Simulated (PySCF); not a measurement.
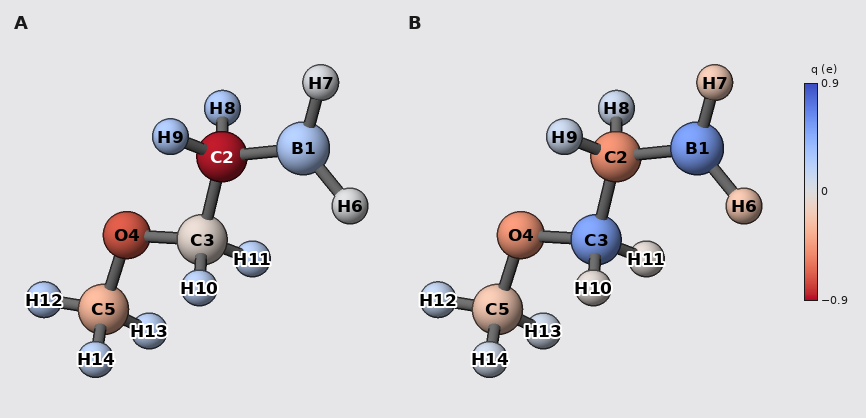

Atomic charges of one calculation by 2 schemes, on one colour scale. The geometry was computed by an optimisation with PBE0-D3(BJ)/def2-SVP. No frequency run is at hand to confirm it as a minimum. Computed with PBE0/pcSseg-0 (PySCF 2.14.0).

The schemes are ESP-fitted, Mulliken. Which panel shows which?

A Mulliken, B ESP-fitted.

List the charges (e), one line for each set of equivalent atoms.

```
    atom  Mulliken  ESP-fitted
      B1      0.26        0.52
      C2     −0.86       −0.48
      C3     −0.06        0.50
      O4     −0.69       −0.45
      C5     −0.30       −0.20
      H6      0.01       −0.20
      H7      0.02       −0.18
  H8, H9      0.27        0.11
H10, H11      0.21       −0.04
     H12      0.23        0.15
H13, H14      0.20        0.10
```

The PBE0/pcSseg-0 NMR shielding run behind this (14 atoms in its input) took 4.5 s of wall time on one thread of Arm Neoverse V1, with a peak memory of 0.4 GiB. The host was shared with other jobs, which can slow a run.
